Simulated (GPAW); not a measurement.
**MgBr2 (1T monolayer): G0W0 with GPAW, start to end**

Aim: the G0W0 gap of MgBr2 (1T monolayer) on PBE, step by step.

Calculated with GPAW 26.7.0; PBE and many-body steps on it, plane waves.

## (1) The starting structure

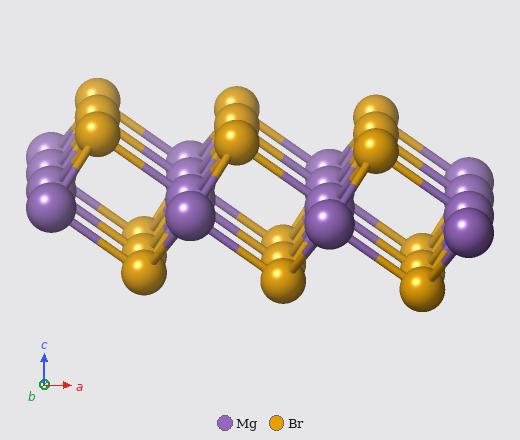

The starting structure, seen nearly edge on (magnesium purple, bromine orange). 3×3×1 cells are drawn. Some periodic images of atoms are drawn too.

The cell holds 3 atoms: 1 Mg and 2 Br. Cell: a = 3.740 Å, b = 3.740 Å, c = 14.000 Å, α = 90.0°, β = 90.0°, γ = 120.0°. Vacuum lies along c.

Structure file:

```cif
data_structure
_symmetry_space_group_name_H-M 'P 1'
_symmetry_Int_Tables_number 1
_cell_length_a 3.7400
_cell_length_b 3.7400
_cell_length_c 14.0000
_cell_angle_alpha 90.000
_cell_angle_beta 90.000
_cell_angle_gamma 120.000
_cell_volume 169.59
loop_
_atom_site_label
_atom_site_type_symbol
_atom_site_fract_x
_atom_site_fract_y
_atom_site_fract_z
_atom_site_occupancy
Mg1 Mg 0.00000 0.00000 0.50000 1
Br2 Br 0.33333 0.66667 0.60855 1
Br3 Br 0.66667 0.33333 0.39145 1
```

The start is a generated structure, not a measured one.

## (2) Relaxation

This step: GPAW 26.7.0; DFT, PBE, plane waves, PAW.

Gaps follow bond lengths, so the structure is brought to rest first.

run.py

```python
import json
import numpy as np
from gpaw.mpi import world
from ase import Atoms
from ase.constraints import FixSymmetry
from ase.filters import FrechetCellFilter
from ase.optimize import BFGS
from gpaw import GPAW, PW, FermiDirac

atoms = Atoms(['Mg', 'Br', 'Br'],
    cell=[[3.7400031000, 0.0000000000, 0.0000000000],
      [-1.8700015500, 3.2389376948, 0.0000000000],
      [0.0000000000, 0.0000000000, 14.0000000000]],
    scaled_positions=[[0.0000000000, 0.0000000000, 0.5000000000],
      [0.3333333333, 0.6666666667, 0.6085503918],
      [0.6666666667, 0.3333333333, 0.3914496082]],
    pbc=(True, True, False))
atoms.set_constraint(FixSymmetry(atoms))
atoms.calc = GPAW(mode=PW(550),
    xc='PBE',
    kpts={'size': (9, 9, 1), 'gamma': True},
    occupations=FermiDirac(0.02),
    convergence={'density': 1e-5},
    txt='relax.txt')
steps = []
opt = BFGS(FrechetCellFilter(atoms, mask=[1, 1, 0, 0, 0, 1]), logfile='bfgs.log')
opt.attach(lambda: steps.append([atoms.get_potential_energy(), atoms.cell[:], atoms.positions.copy(), atoms.get_forces()]))
converged = opt.run(fmax=0.03, steps=50)
res = {'converged': bool(converged), 'steps': steps, 'cell': atoms.cell[:], 'frac': atoms.get_scaled_positions()}

if world.rank == 0:
    with open('result.json', 'w') as f:
        json.dump(res, f, default=lambda x: x.tolist())
```

Started as:

```sh
mpirun -n 4 gpaw python run.py
```

Numbers of over 12 decimals in the logs are rounded to 6 here.

Log:

```text
Step     Time          Energy          fmax
BFGS:    0        -9.328427        0.568386
BFGS:    1        -9.338821        0.509532
BFGS:    2        -9.378930        0.122876
[...]
BFGS:    6        -9.387296        0.065921
BFGS:    7        -9.388045        0.021197
```

Elapsed: 59 s, on 4 MPI ranks of Arm Neoverse V1, shared host; peak memory 1.1 GiB; 3.9 min of CPU time.

Relaxation path:

```
step  energy less that of the first step (eV)  largest force (eV/Å)
   1                                   0.0000                0.2410
   2                                  -0.0104                0.1935
   3                                  -0.0505                0.1229
   4                                  -0.0517                0.1433
   5                                  -0.0537                0.1520
   6                                  -0.0565                0.1287
   7                                  -0.0589                0.0659
   8                                  -0.0596                0.0130
```

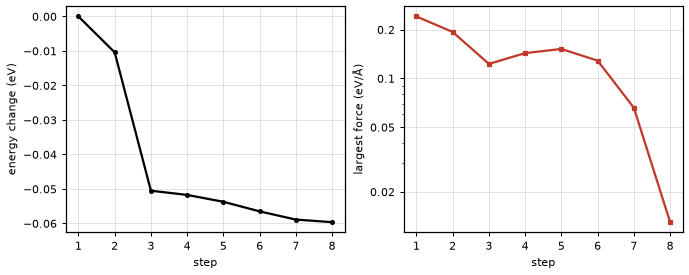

Energy and largest force along the relaxation.

The atoms that moved most (Å):

```csv
atom,dx,dy,dz,length
Br3,0.000,0.000,0.011,0.011
Br2,0.000,0.000,-0.011,0.011
```

Final coordinates:

```
Mg Br
1.0
     3.88303    0.00000    0.00000
    -1.94152    3.36281    0.00000
     0.00000    0.00000   14.00000
Mg Br
1 2
Direct
  0.00000 0.00000 0.50000
  0.33333 0.66667 0.60777
  0.66667 0.33333 0.39223
```

## (3) Ground state

The ground-state density comes first.

run.py

```python
import json
import numpy as np
from gpaw.mpi import world
from ase import Atoms
from gpaw import GPAW, PW, FermiDirac

atoms = Atoms(['Mg', 'Br', 'Br'],
    cell=[[3.8830343742, 0.0000000000, 0.0000000000],
      [-1.9415171871, 3.3628064118, 0.0000000000],
      [0.0000000000, 0.0000000000, 14.0000000000]],
    scaled_positions=[[0.0000000000, 0.0000000000, 0.5000000000],
      [0.3333333333, 0.6666666667, 0.6077671364],
      [0.6666666667, 0.3333333333, 0.3922328636]],
    pbc=(True, True, False))
calc = GPAW(mode=PW(450),
    xc='PBE',
    kpts={'size': (9, 9, 1), 'gamma': True},
    occupations=FermiDirac(0.001),
    nbands=-7,
    convergence={'density': 1e-6, 'bands': -3},
    maxiter=100,
    txt='gs.txt')
atoms.calc = calc
res = {'energy': atoms.get_potential_energy()}
kpts = calc.get_ibz_k_points()
res['kpts'] = kpts
res['eigenvalues'] = [calc.get_eigenvalues(kpt=k) for k in range(len(kpts))]
res['n_electrons'] = calc.get_number_of_electrons()
calc.write('gs.gpw')

if world.rank == 0:
    with open('result.json', 'w') as f:
        json.dump(res, f, default=lambda x: x.tolist())
```

Started as:

```sh
mpirun -n 4 gpaw python run.py
```

Log:

```text
__  _  _
 | _ |_)|_||  |
 |__||  | ||/\| - 26.7.0

Input parameters:
  mode=PW(ecut=450.000000),
  convergence={'density': 1e-06, 'bands': -3},
  kpts=MonkhorstPack(size=(9, 9, 1), gamma=True),
  maxiter=100,
  nbands=-7,
  occupations=Occupations(name='fermi-dirac', width=0.001, fixmagmom=False),
  xc=XC(name='PBE')
  [... matrices ...]
Diagonalizing LCAO Hamiltonian
Converting LCAO to pw mode

         Br

       Mg
             Br

Atoms  # Å, Bohr magnetons
|   | symbol |         x |        y |        z |    initial magnetic moments |
| 0 |     Mg |  0.000000 | 0.000000 | 7.000000 | ( 0.0000,  0.0000,  0.0000) |
| 1 |     Br | -0.000000 | 2.241871 | 8.508740 | ( 0.0000,  0.0000,  0.0000) |
| 2 |     Br |  1.941517 | 1.120935 | 5.491260 | ( 0.0000,  0.0000,  0.0000) |

Unit cell  # Å
| periodic |         x |        y |         z |   lengths |     angles |
|      yes |  3.883034 | 0.000000 |  0.000000 |  3.883034 |  90.000000 |
|      yes | -1.941517 | 3.362806 |  0.000000 |  3.883034 |  90.000000 |
|       no |  0.000000 | 0.000000 | 14.000000 | 14.000000 | 120.000000 |

Number of symmetries: 12
Symmetry operations  # r_c * U_cc + t_c -> r_c
|    | kind |            matrix            |
|  0 |  σ   |  1, 1, 0,  0,-1, 0,  0, 0, 1 |
|  1 |  S6  |  1, 1, 0, -1, 0, 0,  0, 0,-1 |
|  2 |  E   |  1, 0, 0,  0, 1, 0,  0, 0, 1 |
|  3 |  C2  |  1, 0, 0, -1,-1, 0,  0, 0,-1 |
|  4 |  C2  |  0, 1, 0,  1, 0, 0,  0, 0,-1 |
|  5 |  C3  |  0, 1, 0, -1,-1, 0,  0, 0, 1 |
|  6 |  S6  |  0,-1, 0,  1, 1, 0,  0, 0,-1 |
|  7 |  σ   |  0,-1, 0, -1, 0, 0,  0, 0, 1 |
|  8 |  σ   | -1, 0, 0,  1, 1, 0,  0, 0, 1 |
|  9 |  i   | -1, 0, 0,  0,-1, 0,  0, 0,-1 |
| 10 |  C3  | -1,-1, 0,  1, 0, 0,  0, 0, 1 |
| 11 |  C2  | -1,-1, 0,  0, 1, 0,  0, 0,-1 |

BZ-sampling:
  Number of BZ points: 81
  Number of IBZ points: 12

  Monkhorst-Pack size: [9, 9, 1]
  Monkhorst-Pack shift: [0, 0, 0]

K-points  # in reciprocal-cell coordinates
|     |                                coordinates |     weight |
|   0 | (  0.00000000,   0.00000000,   0.00000000) | 0.01234568 |
|   1 | (  0.11111111,   0.00000000,   0.00000000) | 0.07407407 |
|   2 | (  0.22222222,  -0.11111111,   0.00000000) | 0.07407407 |
|   3 | (  0.22222222,   0.00000000,   0.00000000) | 0.07407407 |
|   4 | (  0.33333333,  -0.11111111,   0.00000000) | 0.14814815 |
|   5 | (  0.33333333,   0.00000000,   0.00000000) | 0.07407407 |
|   6 | (  0.33333333,   0.33333333,   0.00000000) | 0.02469136 |
|   7 | (  0.44444444,  -0.22222222,   0.00000000) | 0.07407407 |
|   8 | (  0.44444444,  -0.11111111,   0.00000000) | 0.14814815 |
|   9 | (  0.44444444,   0.00000000,   0.00000000) | 0.07407407 |
| ... |                                            |            |
|  11 | (  0.44444444,   0.44444444,   0.00000000) | 0.07407407 |

Plane wave coefficients: 4009
Cutoff: 450.000000 eV

Spin-components: 1 (collinear spins)
Bands:           19
Projectors:      15
Spin-degeneracy: 2
Datatype:        complex128

  Storage: CPU
  Wave functions: 14_624_832 bytes (3_656_208 per core)
  Projectors: 16_934_016 bytes (4_233_504 per core)
  [... matrices ...]
Parallelization:
  kpt:    4
  domain: 1
  band:   1

Density:
  Valence electrons: 24.0
  Components: 1
  Grid points: [20 20 70]
  Charge: 0.0  # |e|

Potential:
  Grid points: [20 20 70]

species:
  Mg:
    name:    Magnesium
    Z:       12.0
    valence: 10
    core:    2
    charge:  0.0  # [|e|]
    compensation charges:
      type: gauss
      rc: 0.33  # [Å]
      lmax: 2
    cutoffs:
      filter: 1.86  # [Å]
      core: 0.54  # [Å]
    projectors
    | kind |    occ | energy [eV] | rcut [Å] |
    |   2s |  2.000 |     -79.840 |    1.090 |
    |   3s |  2.000 |      -4.705 |    1.090 |
    |   2p |  6.000 |     -46.613 |    1.085 |
    |   3p |  0.000 |      -1.330 |    1.085 |
    |    d |        |       0.000 |    1.037 |

    Using partial waves for Mg as LCAO basis

  Br:
    name:    Bromine
    Z:       35.0
    valence: 7
    core:    28
    charge:  0.0  # [|e|]
    compensation charges:
      type: gauss
      rc: 0.35  # [Å]
      lmax: 2
    cutoffs:
      filter: 1.98  # [Å]
      core: 2.38  # [Å]
    projectors
    | kind |    occ | energy [eV] | rcut [Å] |
    |   4s |  2.000 |     -20.121 |    1.111 |
    |   4p |  5.000 |      -7.861 |    1.111 |
    |    s |        |       7.091 |    1.111 |
    |    p |        |      19.351 |    1.111 |
    |    d |        |       0.000 |    1.111 |

    Using partial waves for Br as LCAO basis

Reference energy: -147254.140347  # eV

eigensolver:
  PPCG
  Converge bands: -3
  niter=2

density mixing:
  MSR1-Mixer
  Pratt-step length: 0.05
  Maximum mixing coefficient: 0.75
  Old densities: 10
  SVD Regularization: 0.005
  Good broyden scale: 1.0
  Trust region scale: 1.0
  Backstep threshold: 4.0
  History deletion threshold: 6.0
  Fourier metric: weight=20.0, sigma=0.015

occupation numbers:
  Fermi-Dirac:
    width: 0.0010  # eV

poisson solver:
  ecut: 3600.000000  # eV

xc functional:
  name: PBE with 2 nearest neighbor stencil

Initialization done in: 0.897 s

convergence criteria:
- Maximum integral of absolute [dens]ity change: 1e-06 electrons / valence electron
- Maximum [total energy] change in last 3 cyles: 0.0005 eV / valence electron
- Maximum integral of absolute [eigenst]ate change: 4e-08 eV^2 / valence electron
maximum number of iterations: 100

SCF iterations
|iter     |     time |      energy | eigst |  dens |
|iter:   1|  |   -9.536107 | +0.62 |       |
|iter:   2|  |   -9.502741 | +0.36 | -1.30 |
|iter:   3|  |   -9.371687 | -0.98 | -1.33 |
|iter:   4|  |   -9.366442 | -1.56 | -1.86 |
|iter:   5|  |   -9.364672c| -2.28 | -2.21 |
|iter:   6|  |   -9.365170c| -3.36 | -2.55 |
|iter:   7|  |   -9.365186c| -4.24 | -3.42 |
|iter:   8|  |   -9.365188c| -4.71 | -3.98 |
|iter:   9|  |   -9.365189c| -5.26 | -4.58 |
|iter:  10|  |   -9.365189c| -5.64 | -5.44 |
|iter:  11|  |   -9.365189c| -6.23 | -5.81 |
|iter:  12|  |   -9.365189c| -6.90 | -6.19c|
|iter:  13|  |   -9.365189c| -7.24 | -6.67c|
|iter:  14|  |   -9.365189c| -7.62c| -6.39c|

Converged in 14 steps
SCF loop duration: 5.120 s (0.366 s/step)
Energy contributions relative to reference atoms: (reference = -147254.140347)
  [... matrices ...]
Energy contributions:
  Kinetic:          10.953370
  Coulomb:         -10.295709
  Zero:             -0.077970
  External:          0.000000
  Xc:               -9.944880
  Entropy:          -0.000000
  Spinorbit:         0.000000
  ----------------------------
  Free energy:      -9.365189
  Extrapolated:     -9.365189

dipole moment: (-2.787472, -4.828042, -0.000021)  # |e|*Ang

Fermi level: -1.284
Eigenvalues  # (at kpt = [0.000, 0.000, 0.000])
| band index |      eig [eV] | occ [0-2] |
|          0 |       -78.093 |     2.000 |
|        ... |               |           |
|          4 |       -17.193 |     2.000 |
|          5 |       -16.702 |     2.000 |
|          6 |        -6.438 |     2.000 |
|          7 |        -4.147 |     2.000 |
|          8 |        -4.055 |     2.000 |
|          9 |        -4.055 |     2.000 |
|         10 |        -3.742 |     2.000 |
|         11 |        -3.742 |     2.000 |
|         12 |         1.024 |     0.000 |
|         13 |         2.289 |     0.000 |
|         14 |         3.368 |     0.000 |
|         15 |         3.703 |     0.000 |
|         16 |         5.154 |     0.000 |
|         17 |         5.154 |     0.000 |
|         18 |         5.599 |     0.000 |

Gap: 4.767 eV
Transition (v -> c):
  (s=0, k=0, n=11, [0.00, 0.00, 0.00]) -> (s=0, k=0, n=12, [0.00, 0.00, 0.00])
No difference between direct/indirect transitions
vacuum-level: 3.681  # V
# Writing to gs.gpw (mode='')
  [... matrices ...]
```

Wall time 7.8 s (4 MPI ranks); peak memory 0.74 GiB; 31 s of CPU time.

Numbers from this step:

```
total energy               : -9.365 eV
gap                        : 4.767 eV
k of the valence top       : 0, 0, 0
k of the conduction bottom : 0, 0, 0
least direct gap           : 4.767 eV
```

The gap is direct, at Γ.

## (4) Bands along the symmetry lines

Levels along a band path, at the cheap level, show where the edges lie and whether the meshes to come will hold them.

run.py

```python
import json
import numpy as np
from gpaw.mpi import world
from gpaw import GPAW

path = [[0.000000, 0.000000, 0.000000],
    [0.062500, 0.000000, 0.000000],
    [0.125000, 0.000000, 0.000000],
    [0.187500, 0.000000, 0.000000],
    [0.250000, 0.000000, 0.000000],
    [0.312500, 0.000000, 0.000000],
    [0.375000, 0.000000, 0.000000],
    [0.437500, 0.000000, 0.000000],
    [0.500000, 0.000000, 0.000000],
    [0.479167, 0.041667, 0.000000],
    [0.458333, 0.083333, 0.000000],
    [0.437500, 0.125000, 0.000000],
    [0.416667, 0.166667, 0.000000],
    [0.395833, 0.208333, 0.000000],
    [0.375000, 0.250000, 0.000000],
    [0.354167, 0.291667, 0.000000],
    [0.333333, 0.333333, 0.000000],
    [0.291667, 0.291667, 0.000000],
    [0.250000, 0.250000, 0.000000],
    [0.208333, 0.208333, 0.000000],
    [0.166667, 0.166667, 0.000000],
    [0.125000, 0.125000, 0.000000],
    [0.083333, 0.083333, 0.000000],
    [0.041667, 0.041667, 0.000000],
    [0.000000, 0.000000, 0.000000]]
calc = GPAW('gs.gpw').fixed_density(kpts=path,
    symmetry='off',
    nbands=22,
    convergence={'bands': 18},
    txt='bands.txt')
res = {}
kpts = calc.get_ibz_k_points()
res['kpts'] = kpts
res['eigenvalues'] = [calc.get_eigenvalues(kpt=k) for k in range(len(kpts))]
res['n_electrons'] = calc.get_number_of_electrons()

if world.rank == 0:
    with open('result.json', 'w') as f:
        json.dump(res, f, default=lambda x: x.tolist())
```

Started as:

```sh
mpirun -n 4 gpaw python run.py
```

Log:

```text
Diagonalizing LCAO Hamiltonian
Converting LCAO to pw mode
convergence criteria:
- Maximum integral of absolute [eigenst]ate change: 4e-08 eV^2 / valence electron
maximum number of iterations: 100

SCF iterations
|iter     |     time |      energy | eigst |  dens |
|iter:   1|  |             | +1.35 |       |
|iter:   2|  |             | +0.70 |       |
|iter:   3|  |             | -0.32 |       |
[...]
|iter:  10|  |             | -6.44 |       |
|iter:  11|  |             | -7.13 |       |
|iter:  12|  |             | -7.64c|       |
SCF steps: 12
  __  _  _
 | _ |_)|_||  |
 |__||  | ||/\| - 26.7.0

Input parameters:
  mode=PW(ecut=450.000000),
  convergence={'bands': 18},
  gpts=array([20, 20, 70]),
  kpts=KPoints(kpts=array([[0.      , 0.      , 0.      ],
         [0.0625  , 0.      , 0.      ],
         [0.125   , 0.      , 0.      ],
         [0.1875  , 0.      , 0.      ],
[...]
[0.479167, 0.041667, 0.      ],
         [0.458333, 0.083333, 0.      ],
[...]
[0.416667, 0.166667, 0.      ],
[...]
[0.25    , 0.25    , 0.      ],
[...]
[0.125   , 0.125   , 0.      ],
         [0.083333, 0.083333, 0.      ],
         [0.041667, 0.041667, 0.      ],
         [0.      , 0.      , 0.      ]])),
  maxiter=100,
  nbands=22,
  occupations=Occupations(name='fermi-dirac', width=0.001, fixmagmom=False),
  parallel={},
  symmetry=Symmetry(point_group=False, time_reversal=False),
  xc=XC(name='PBE')
  [... matrices ...]
timing:  # [seconds]
  Total: 0.026  # ━━━━━━━━━━━━━━━━━━━━━━━━━━━━━━━━━━━━━━━━━━━━━━━━━━━━━━━━━━━
```

Wall time 11 s (4 MPI ranks); peak memory 0.8 GiB; 44 s of CPU time.

This step gave:

```yaml
gap: 4.767 eV
k_of_the_valence_top: 0, 0, 0
k_of_the_conduction_bottom: 0, 0, 0
least_direct_gap: 4.767 eV
```

The gap is 4.767 eV, as in the run before at this level.

The electronic bands at the labelled points (eV, zero at the top of the highest filled band):

```
point  band 9  band 10  band 11  band 12  band 13  band 14  band 15  band 16
    Γ   -0.31    -0.31     0.00     0.00     4.77     6.03     7.11     7.45
    M   -1.08    -1.05    -0.50    -0.38     5.45     6.82     7.46     8.70
    K   -2.21    -1.60    -0.55    -0.55     6.36     8.19     8.19     9.47
    Γ   -0.31    -0.31     0.00     0.00     4.77     6.03     7.11     7.45
```

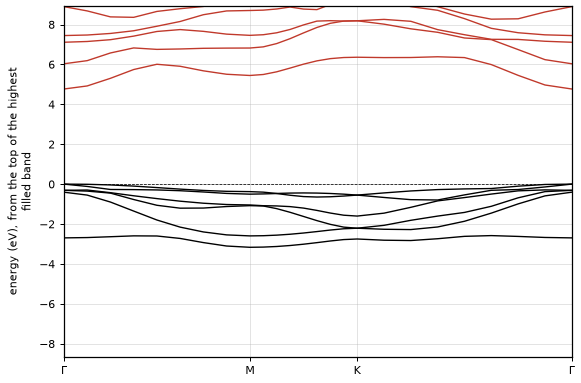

Electronic bands along the path; lines of filled and empty bands in two colours.

## (5) Empty states on the mesh, 9×9×1 mesh, 307 bands

The sums over transitions need many empty states on a uniform mesh; this step solves for them.

run.py

```python
import json
import numpy as np
from gpaw.mpi import world
from gpaw import GPAW

calc = GPAW('gs.gpw').fixed_density(kpts={'size': (9, 9, 1), 'gamma': True},
    parallel={'domain': 1, 'band': 1},
    txt='nscf.txt')
calc.diagonalize_full_hamiltonian(nbands=307)
calc.write('full.gpw', mode='all')
res = {}
kpts = calc.get_ibz_k_points()
res['kpts'] = kpts
res['eigenvalues'] = [calc.get_eigenvalues(kpt=k) for k in range(len(kpts))]
res['n_electrons'] = calc.get_number_of_electrons()

if world.rank == 0:
    with open('result.json', 'w') as f:
        json.dump(res, f, default=lambda x: x.tolist())
```

Started as:

```sh
mpirun -n 4 gpaw python run.py
```

Log:

```text
Diagonalizing LCAO Hamiltonian
Converting LCAO to pw mode
convergence criteria:
- Maximum integral of absolute [eigenst]ate change: 4e-08 eV^2 / valence electron
maximum number of iterations: 100

SCF iterations
|iter     |     time |      energy | eigst |  dens |
|iter:   1|  |             | +0.90 |       |
|iter:   2|  |             | +0.27 |       |
|iter:   3|  |             | -0.69 |       |
[...]
|iter:  13|  |             | -7.07 |       |
|iter:  14|  |             | -7.24 |       |
|iter:  15|  |             | -7.45c|       |
SCF steps: 15
  __  _  _
 | _ |_)|_||  |
 |__||  | ||/\| - 26.7.0

Input parameters:
  mode=PW(ecut=450.000000),
  convergence={'density': 1e-06, 'bands': -3},
  gpts=array([20, 20, 70]),
  kpts=MonkhorstPack(size=(9, 9, 1), gamma=True),
  maxiter=100,
  nbands=19,
  occupations=Occupations(name='fermi-dirac', width=0.001, fixmagmom=False),
  parallel={'domain': 1, 'band': 1},
  xc=XC(name='PBE')
Matrix size: 4009x4009
# Writing to full.gpw (mode='all')
  [... matrices ...]

timing:  # [seconds]
  Total: 159.040  # ━━━━━━━━━━━━━━━━━━━━━━━━━━━━━━━━━━━━━━━━━━━━━━━━━━━━━━━━━
```

Elapsed: 2.8 min, on 4 MPI ranks; peak memory 5.8 GiB; 11 min of CPU time.

Numbers from this step:

```yaml
gap: 4.767 eV
k_of_the_valence_top: 0, 0, 0
k_of_the_conduction_bottom: 0, 0, 0
least_direct_gap: 4.767 eV
k_points_computed: 12
lowest_point_of_the_top_converged_band_above_the_valence_top: 81.1005 eV
```

On this mesh the gap is 4.767 eV.

(Part 1 of 2 ends here.)

[Paths, hosts, dates, memory and timing lines, banners, echoed tables and standing remarks are left out of the program output.]

[Logs are printed without paths, hosts, clocks, repeated set-up lines and the standing remarks that a program may print on its own settings, such as how far it seeks lower states.]

[Runs of the session that timed out or met a known fault of the program may be left out.]

[Hosts, paths, dates, database ids (printed as entryN), source tags and the programs' standing remarks are cut or masked in the printed files.]
